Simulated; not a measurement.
**Run report: MgO2, single-point calculation**

MgO2 (6 atoms in the cell), computed with DFT r2SCAN, scalar-relativistic, plane waves, PAW, no spin polarisation.

The structure was made by swapping elements on the sites of another compound; it need not be a known phase. It belongs to a series of runs on one base structure; here: tetragonal zirconia type (P4_2/nmc, No. 137). Figures and captions count atoms from 1; the log counts them from 0 in places.

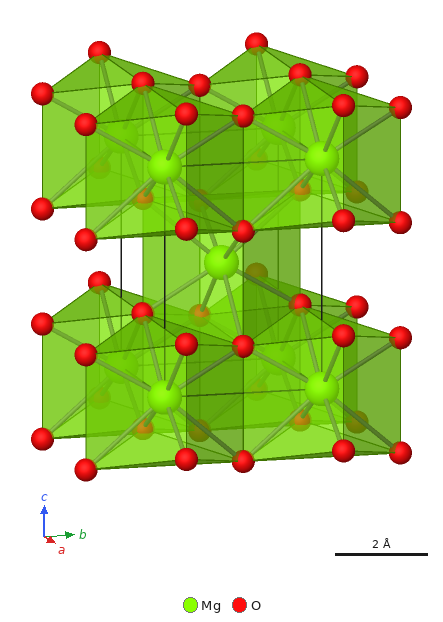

The input geometry (polyhedral view of the cell of the calculation, seen slightly off an axis; polyhedra are completed across the faces of the cell). An atom can appear more than once, as a periodic image.

The input
```yaml
crystal:
  lattice:
    - [3.5515984582, 0.0, 0.0]
    - [0.0, 3.5515984582, 0.0]
    - [0.0, 0.0, 5.1129349068]
  atoms:
    - { symbol: Mg, position: [0.0, 0.0, 0.0] }
    - { symbol: Mg, position: [0.5, 0.5, 0.5] }
    - { symbol: O, position: [0.0, 0.5, 0.203] }
    - { symbol: O, position: [0.0, 0.5, 0.703] }
    - { symbol: O, position: [0.5, 0.0, 0.297] }
    - { symbol: O, position: [0.5, 0.0, 0.797] }
basis:
  ecutwfc: 500
kpoints:
  mp_grid: { grid: [6, 6, 4] }
hamiltonian:
  xc: r2scan
scf:
  occupations: { method: gaussian, width: 0.1 }
  lower_state_search: "off"
output:
  forces: true
  stress: true
  eigenvalues: true
```

Command:
```bash
dft run input.yaml --threads 1 --pin off --max-ram 3072MiB --backend cpu --events-out ev --progress --plain --runs-dir out
```

Log
```
Engine: dft, aarch64-unknown-linux-gnu
Pseudopotentials: kind: paw
Pseudopotential: Mg, paw, valence charge 10, recommended cutoff 500 eV (meta_gga), Mg.paw
Pseudopotential: O, paw, valence charge 6, recommended cutoff 500 eV (meta_gga), O.paw
Functional definition: r2SCAN
  parameter k0 = 0.174
  parameter k1 = 0.065
  parameter a1 = 4.9479
  exchange = r2scan_x(k0 = k0, k1 = k1, a1 = a1)
  correlation = r2scan_c
Crystal: 6 atoms, lattice volume = 64.494 Å³
Basis set: ecut = 500 eV, 1675 PW (Γ), exchange–correlation on 108×108×160 points (64 copies of the dense FFT grid, shifted against one another)
Bands: 28, of which v1, the nominal top of the filled ones, is band 22 counted from 1 (21 counted from 0)
Symmetry: 16 space group operations
Space group: P42/nmc (ITA 137), of the structure as read, at distance tolerance 4.0e-5 Å
k-points: 30 of 144
Non-local potential: Mg, projectors of the file, l = 0: 3, l = 1: 2, l = 2: 1
Non-local potential: O, projectors of the file, l = 0: 2, l = 1: 2, l = 2: 1
PAW form: soft (Blöchl's): semilocal exchange-correlation on the pseudo side does not see the compensation charge
PAW frozen core: Mg, regenerated for the run's functional (the file was generated under x = pbe(κ = 0.804, μ = 0.2195149727645171), c = pbe(β = 0.06672455060314922))
PAW frozen core: O, regenerated for the run's functional (the file was generated under x = pbe(κ = 0.804, μ = 0.2195149727645171), c = pbe(β = 0.06672455060314922))
PAW one-centre angular grid: Mg, 302 points (default); XC on 224 Gauss nodes
PAW one-centre angular grid: O, 302 points (default); XC on 160 Gauss nodes
Initial density: superposition of atomic densities (neutral atoms: chi_scale 0, normalization atom), corrected by the library's trained network
Initial wavefunctions: pseudopotential atomic-orbital guess
Functional: x = r2scan, c = r2scan; τ floored in thin density (d = 2e-4 eV/Å³)
SCF iter   1: F=-6122.596913 eV  HF=-6122.505560 eV  |F-HF|=9.14e-2  |Δ(HF+E_count)|=         —  Δρ=1.19e-2  dr2=2.52e-2  dr2_τ=6.85e-2  ethr=1.77e-3  ⟨swp⟩=5.5  Hψ=3902  notcnv=0
preconditioner: auto → LDOS  [metal: Δε(μ)=0.013 eV  Ē_g=14.456 eV  σ=0.100 eV  W_gap=0.07  n_scr=20 (ndim 8)  ℏωp=24.5 eV  f_vac=0.039  D(μ)=9.29/eV (n_scr^D=128)  β→1.0]
SCF iter   2: F=-6122.604698 eV  HF=-6122.610331 eV  |F-HF|=5.63e-3  |Δ(HF+E_count)|=   1.05e-1  Δρ=4.50e-3  dr2=5.60e-3  dr2_τ=3.21e-4  ethr=5.72e-5  ⟨swp⟩=2.0  Hψ=2040  notcnv=0
SCF iter   3: F=-6122.606948 eV  HF=-6122.607227 eV  |F-HF|=2.79e-4  |Δ(HF+E_count)|=   3.10e-3  Δρ=1.13e-3  dr2=7.28e-4  dr2_τ=2.46e-5  ethr=1.27e-5  ⟨swp⟩=2.8  Hψ=1576  notcnv=0
SCF iter   4: F=-6122.607164 eV  HF=-6122.607157 eV  |F-HF|=6.78e-6  |Δ(HF+E_count)|=   7.00e-5  Δρ=4.63e-4  dr2=8.74e-5  dr2_τ=1.52e-5  ethr=1.66e-6  ⟨swp⟩=2.1  Hψ=1248  notcnv=0
SCF iter   5: F=-6122.607190 eV  HF=-6122.607191 eV  |F-HF|=9.82e-7  |Δ(HF+E_count)|=   3.36e-5  Δρ=9.53e-5  dr2=3.92e-6  dr2_τ=3.61e-7  ethr=1.99e-7  ⟨swp⟩=2.1  Hψ=1221  notcnv=0
SCF iter   6: F=-6122.607191 eV  HF=-6122.607191 eV  |F-HF|=2.53e-8  |Δ(HF+E_count)|=   5.09e-7  Δρ=1.12e-5  dr2=3.09e-8  dr2_τ=2.65e-9  ethr=2.27e-10  ⟨swp⟩=3.6  Hψ=3531  notcnv=0
SCF 1 converged in 6 iterations: F = -6122.607191 eV  dr2 = 3.09e-8
  greatest PAW one-centre occupation: 1.000 electrons in one spin orbital (limit 2), on the Mg atom at site 1 (counted from 0), in its partial waves of l = 0
```

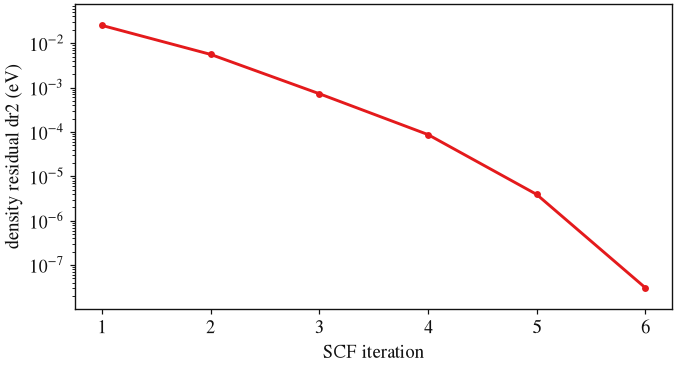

Convergence of the self-consistent field: density residual dr2 against the SCF iteration. The residual falls at every step.

```
SCF converged after 6 iterations
Free energy (F): -6122.607191 eV
Harris-Foulkes:  -6122.607191 eV  (|F-HF|=2.53e-8)
Internal energy: -6122.559865 eV  (E = F + TS)
E sigma→0 (E₀):  -6122.583528 eV
Entropy (-TS):   -0.047326 eV (-7.888 meV/atom)
Fermi energy:    4.186755 eV
--- Per-component energies (eV) ---
  E_band       = -776.159366
  E_kinetic    = 842.558594
  E_local      = -4222.188403  (includes V_loc(G=0)·N_el)
  E_nonlocal   = 382.554093
  E_hartree    = 1456.207323
  E_xc         = -343.139643
  E_vxc        = -497.058841  (∫ρ·V_xc dr)
  E_paw        = -1227.825394  (= ΣΔE_a)
  E_vpaw       = -228.206446  (= ΣTr[D̂ρ^β])
  E_aug_tail   = 0.003929  (compensation charges beyond the density's cutoff)
  E_vtau       = 33.760314  (kinetic-family band-sum trace: ∫τ·v_τ [+ j·A + Jᵃ·Aᵃ] dr)
  E_ewald      = -3010.550184
  E_core_change = -0.180180  (= ΣΔE_core)
  E_smearing   = -0.047326  (= −TS)
  E_closure    = -0.000000  (closes the sum)
  Σ components = -6122.607191   (vs F -6122.607191, Δ=0.00e0)
--- Forces (eV/Å), atoms counted from 1 ---
  atom   1  Mg     0.00000000     0.00000000     0.00000000
  atom   2  Mg     0.00000000     0.00000000     0.00000000
  atom   3  O      0.00000000     0.00000000     0.81793183
  atom   4  O      0.00000000     0.00000000     0.81793183
  atom   5  O      0.00000000     0.00000000    -0.81793183
  atom   6  O      0.00000000     0.00000000    -0.81793183
  max |Σ_I F_I| component: 0.00e0 eV/Å
--- Stress (GPa, compression-positive) ---
       -5.112940       0.000000       0.000000
        0.000000      -5.112940       0.000000
        0.000000       0.000000      -9.885190
  P = ⅓ Tr σ = -6.7037 GPa (-67.037 kbar)
--- Band table (eV; the first three rows and the last of 30) ---
  k-point 0: bands = ["-70.7973", "-70.7965", "-35.9246", "-35.9101", "-35.9056", "-35.9056", "-35.9012", "-35.9012", "-14.6193", "-13.4335", "-12.6317", "-11.9809", "-0.2512", "0.8949", "0.8949", "1.5807", "1.8913", "1.8913", "3.9333", "3.9333", "4.3421", "4.4577", "4.4577", "4.6626", "11.9859", "14.8492", "17.4159", "18.1808"]
  k-point 1: bands = ["-70.7972", "-70.7966", "-35.9225", "-35.9123", "-35.9050", "-35.9050", "-35.9018", "-35.9018", "-14.4706", "-13.6393", "-12.5382", "-12.0749", "0.2942", "1.0045", "1.0045", "1.7429", "1.7429", "2.0156", "3.4118", "3.9503", "3.9503", "4.2434", "4.4595", "4.4595", "12.6249", "15.0827", "15.9609", "17.5218"]
  k-point 2: bands = ["-70.7969", "-70.7969", "-35.9174", "-35.9174", "-35.9035", "-35.9035", "-35.9033", "-35.9033", "-14.0824", "-14.0824", "-12.3078", "-12.3078", "1.1899", "1.1899", "1.5199", "1.5199", "1.7141", "1.7141", "3.1016", "3.1016", "3.9678", "3.9678", "4.4597", "4.4597", "14.0230", "14.0230", "16.2437", "16.2437"]
  k-point 29: bands = ["-70.7964", "-70.7964", "-35.9145", "-35.9145", "-35.9126", "-35.9126", "-35.9126", "-35.9126", "-13.0819", "-13.0819", "-13.0819", "-13.0819", "0.0941", "0.0941", "0.2357", "0.2357", "2.5792", "2.5792", "2.5792", "2.5792", "4.4490", "4.4490", "4.6311", "4.6311", "16.7527", "16.7527", "17.8158", "17.8158"]
```

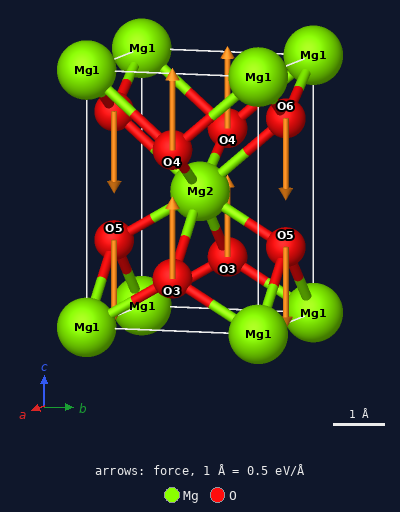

Forces on the atoms as orange arrows (ball-and-stick view of the cell of the calculation, seen slightly off an axis; atoms are numbered from 1 in the order of the input). The largest act on all 4 O atoms (0.82 eV/Å). The geometry is not a stationary point of this energy.

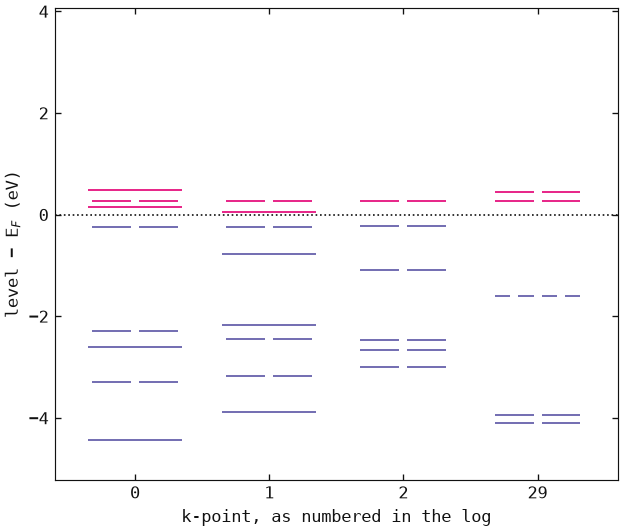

Kohn–Sham levels near the Fermi level (dotted) at the few k-points that the log prints; levels within 0.02 eV of each other stand side by side. The system is metallic on the full mesh.

Summary

```json
{"quantity": "outcome", "value": "converged"}
{"quantity": "space group (tolerance 0.01 Å)", "value": "P4₂/nmc (137)"}
{"quantity": "electrons treated", "value": "44"}
{"quantity": "free energy", "value": "−6122.6072 eV"}
{"quantity": "Fermi energy", "value": "4.187 eV"}
{"quantity": "gap on the k-point mesh", "value": "none (metallic)"}
{"quantity": "pressure", "value": "−6.70 GPa"}
{"quantity": "largest force (length of the vector)", "value": "0.818 eV/Å"}
{"quantity": "hardware", "value": "1 thread of Arm Neoverse V1, 24 GiB of memory available, shared host"}
{"quantity": "wall time", "value": "8.3 s"}
{"quantity": "peak memory", "value": "0.45 GiB"}
```
